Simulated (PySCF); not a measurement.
**C5H9OPS: density, localisation and related maps**

```yaml
atoms:
  - { symbol: C, position_ang: [-1.7194, -0.2520, 1.4739] }
  - { symbol: C, position_ang: [-1.6526, 0.3783, 0.0906] }
  - { symbol: P, position_ang: [-0.6510, -0.6999, -1.0366] }
  - { symbol: S, position_ang: [-1.1735, -2.5635, -1.1826] }
  - { symbol: C, position_ang: [0.2578, 0.2893, -2.2499] }
  - { symbol: C, position_ang: [1.0331, -0.0544, -1.2063] }
  - { symbol: O, position_ang: [2.2841, -0.0220, -0.8035] }
  - { symbol: C, position_ang: [2.5290, -0.5667, 0.4838] }
  - { symbol: H, position_ang: [-2.3848, 0.3149, 2.1214] }
  - { symbol: H, position_ang: [-0.7311, -0.2842, 1.9312] }
  - { symbol: H, position_ang: [-2.0936, -1.2721, 1.3984] }
  - { symbol: H, position_ang: [-1.2024, 1.3720, 0.1063] }
  - { symbol: H, position_ang: [-2.6530, 0.4456, -0.3469] }
  - { symbol: H, position_ang: [0.3352, 0.7427, -3.2156] }
  - { symbol: H, position_ang: [3.6035, -0.7220, 0.5564] }
  - { symbol: H, position_ang: [2.2055, 0.1312, 1.2621] }
  - { symbol: H, position_ang: [2.0060, -1.5193, 0.6072] }
```

Geometry: GFN2-xTB.

The calculation used CAM-B3LYP/def2-SVPD, SCF density, gas phase in PySCF.

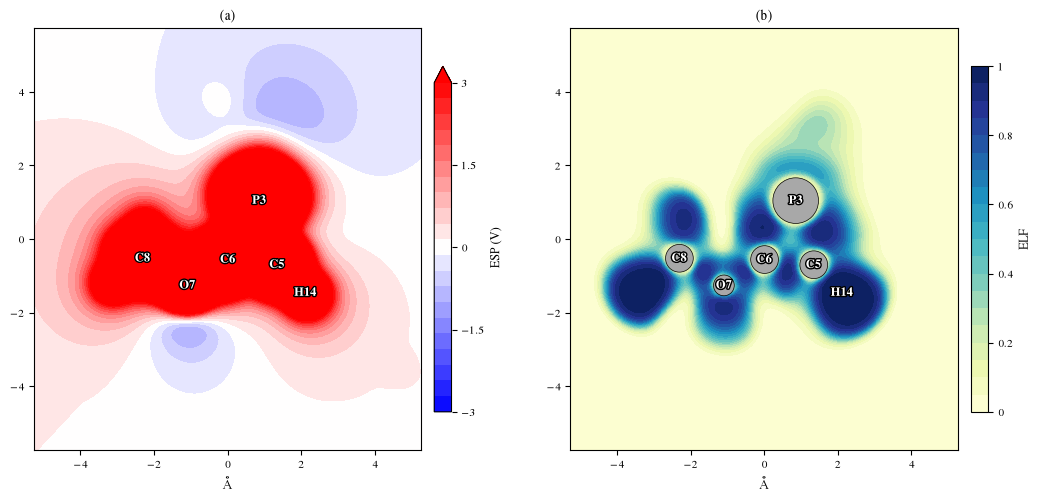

Figure 1. (a) molecular electrostatic potential; (b) electron localisation function on the plane of atoms P3, C5 and C6. Grey discs cover the atomic cores in the ELF map.

Question: Describe what can be read from this map.

Answer:
- Atoms in the plane: P, C, O and H.
- C–O (1.31 Å): the ELF peaks at about 0.90 between the atoms, as expected for a polar covalent bond.
- C–C (1.34 Å): the ELF peaks at about 0.90 between the atoms (a multiple bond).
- C–P (1.81 Å): the ELF peaks at about 0.80 between the atoms: localised, covalent bonding.
- C–H (1.07 Å): the ELF climbs to about 1 towards the hydrogen, as it does in any bond to H; an ordinary covalent bond to hydrogen.
- C–O (1.42 Å): the ELF peaks at about 0.90 between the atoms: a shared but strongly polarised pair.
- The ELF also peaks beside O7, away from the bonds: lone-pair regions.
- In this plane, outside the dense part of the molecule, the potential is most negative (−1.0 V) near O7.

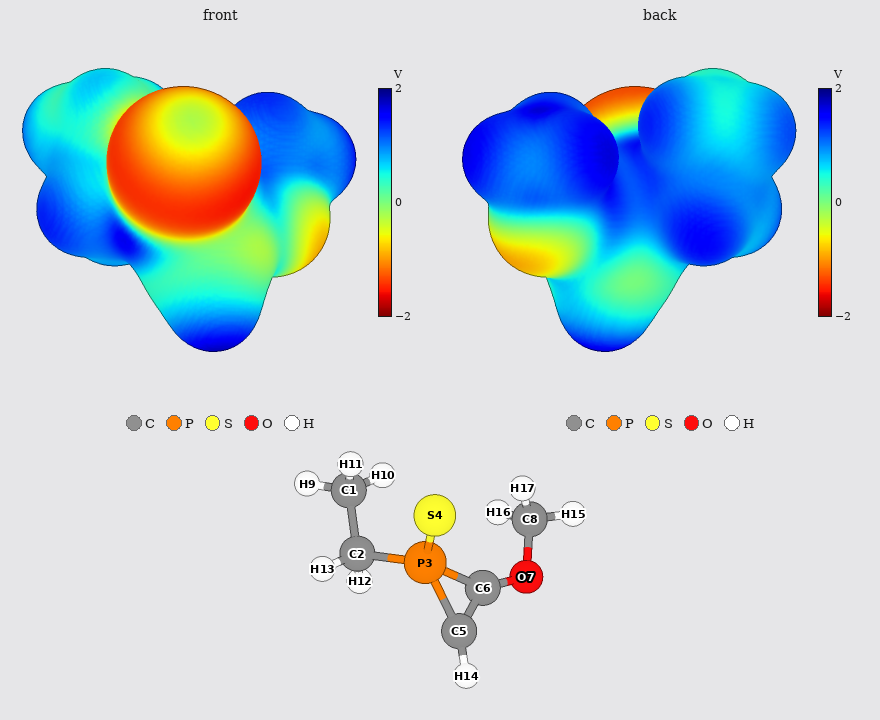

Figure 2. The electrostatic potential painted on the density surface at 0.004 e/bohr³, seen from the front and from behind; red is negative and blue positive. The bare structure is drawn below in the same view.

Question: Which sites attract a positive test charge, and which a negative one?

Answer: A positive charge is drawn to the negative regions and a negative charge to the positive ones. The most negative region (about −1.5 V, or −35 kcal/mol for a unit charge) lies over S4, the most positive (about +1.7 V, or +39 kcal/mol for a unit charge) over C8, H14 and H16.

Question: How polar is the molecule by this calculation?

Answer: Its dipole moment is 4.41 D.

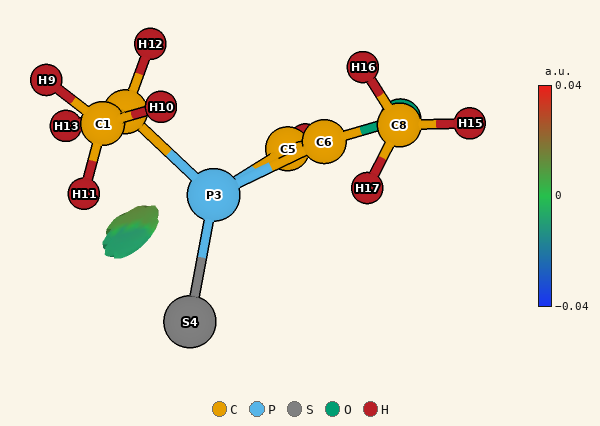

Figure 3. Non-covalent interaction (NCI) plot: the surface where the reduced density gradient is 0.5, for densities under 0.05 a.u., coloured by sign(λ₂)ρ; seen from one side.

Question: What holds or crowds the atoms apart from the covalent bonds?

Answer: Near H11, C1 and S4: mostly steric crowding (olive to red).

Cost: the TDDFT CAM-B3LYP/def2-SVPD run behind this (17 atoms in its input) took 81 s of wall time on one thread of Arm Neoverse V1, with a peak memory of 1.2 GiB. The host was shared with other jobs.
